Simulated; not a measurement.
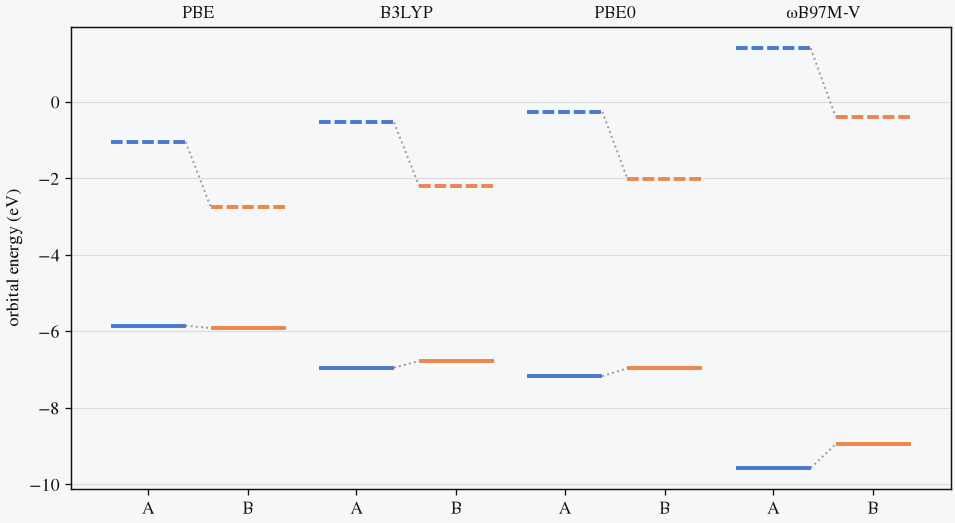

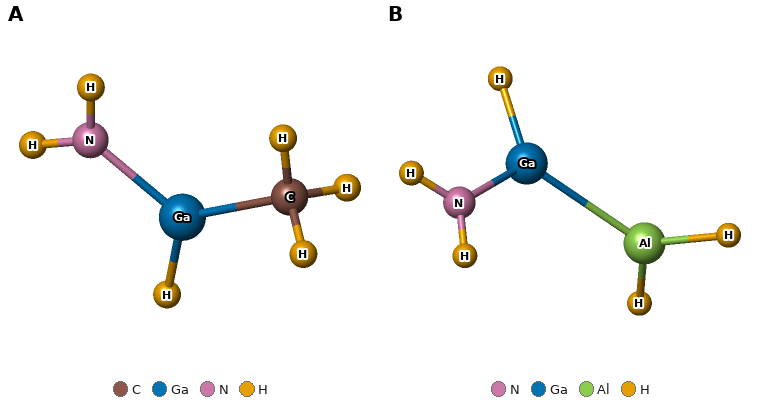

One change: A, CH₆GaN (SMILES [CH3][GaH][NH2]), becomes B, GaAlNH₅ (SMILES [NH2][GaH][AlH2]). CH₃ on Ga is replaced by AlH₂. HOMO (solid) and LUMO (dashed) computed in def2-TZVPP at PBE0-D4/def2-TZVP geometries, both minima by their frequencies, gas phase. Empty levels above zero depend strongly on the basis.

### What does the change do to HOMO and LUMO?

PBE: the HOMO falls by 0.07 eV, the LUMO falls by 1.69 eV, and the separation goes from 4.80 to 3.18 eV. B3LYP: the HOMO rises by 0.17 eV, the LUMO falls by 1.65 eV, and the separation goes from 6.41 to 4.59 eV. PBE0: the HOMO rises by 0.21 eV, the LUMO falls by 1.74 eV, and the separation goes from 6.92 to 4.96 eV. ωB97M-V: the HOMO rises by 0.62 eV, the LUMO falls by 1.79 eV, and the separation goes from 10.97 to 8.56 eV.

### Do the functionals agree on the effect?

Not on every direction; the HOMO shift lies between −0.07 and 0.62 eV and the LUMO shift between −1.79 and −1.65 eV, while the separations themselves differ by up to 6.2 eV between functionals.
